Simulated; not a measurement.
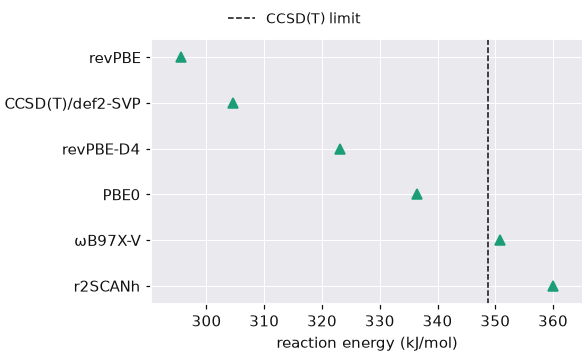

Electronic reaction energy of CH₆ClNOSi (C[Si](N)(O)Cl) → SiNH₂Cl (N[Si]Cl) [singlet] + CH₄O (CO) (SMILES in brackets) at several levels (functionals in def2-TZVPP unless a basis is named), isolated molecules at PBE0-D4 triple-zeta geometries, minima by their frequencies, no zero-point or thermal terms. The line is frozen-core CCSD(T) at the basis limit (MP2 extrapolated from triple and quadruple zeta, plus CCSD(T) less MP2 in a smaller set). No dispersion term is added to revPBE, PBE0 and r2SCANh. The distance of CCSD(T)/def2-SVP to the limit includes basis error. The limit lies 6.9 kJ/mol from CCSD(T)/def2-TZVPP, so the line itself is uncertain by a part of that.

Question: What do zero-point energy and temperature add?

Answer: Zero-point change −0.8 kJ/mol; at 298.15 K and 1 bar the CCSD(T) limit plus thermal terms gives an enthalpy of reaction of 348.9 and a free energy of 300.7 kJ/mol (harmonic PBE0-D4 modes, ideal gas).

Question: Which level comes closest to the line (CCSD(T) limit), and which misses most?

Answer: Closest ωB97X-V (350.8 kJ/mol), against 348.7 kJ/mol; farthest revPBE (295.6 kJ/mol).
